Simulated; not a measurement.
```sh
dft run in.yaml --threads 2 --pin off --events-out ev --progress --plain --max-ram 4352MiB
```

```yaml
crystal:
  periodic: [false, false, false]
  atoms:
    - {symbol: O, position_ang: [-0.674544, -0.673240, 2.187456]}
    - {symbol: B, position_ang: [-0.402027, -0.301967, 1.075797]}
    - {symbol: Si, position_ang: [-0.059984, 0.349934, -0.746249]}
    - {symbol: H, position_ang: [0.128182, -0.749032, -1.720966]}
    - {symbol: H, position_ang: [1.008373, 1.374304, -0.796038]}
basis:
  gaussian: {orbitals: def2-TZVPP}
magnetization: {spin_polarized: true, initial_magnetization: 1}
hamiltonian: {xc: pbe, dispersion: d4}
```

Describe the molecule in this file.

It has 5 atoms: 1 boron, 2 hydrogen, 1 oxygen and 1 silicon (BH2OSi). The point group is Cs. It is an open-shell species. Coordination: 1 B linear; 1 Si trigonal pyramidal.

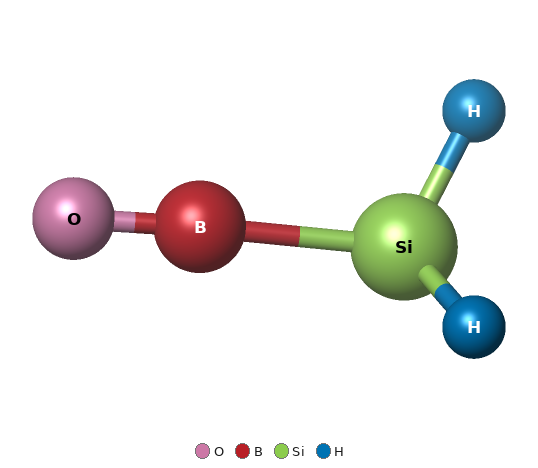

Run time: the PBE-D4/def2-TZVPP run behind this (5 atoms in its input) took 1.6 s of wall time on 2 threads of Arm Neoverse V1. The host was shared with other jobs. The program was a development build.
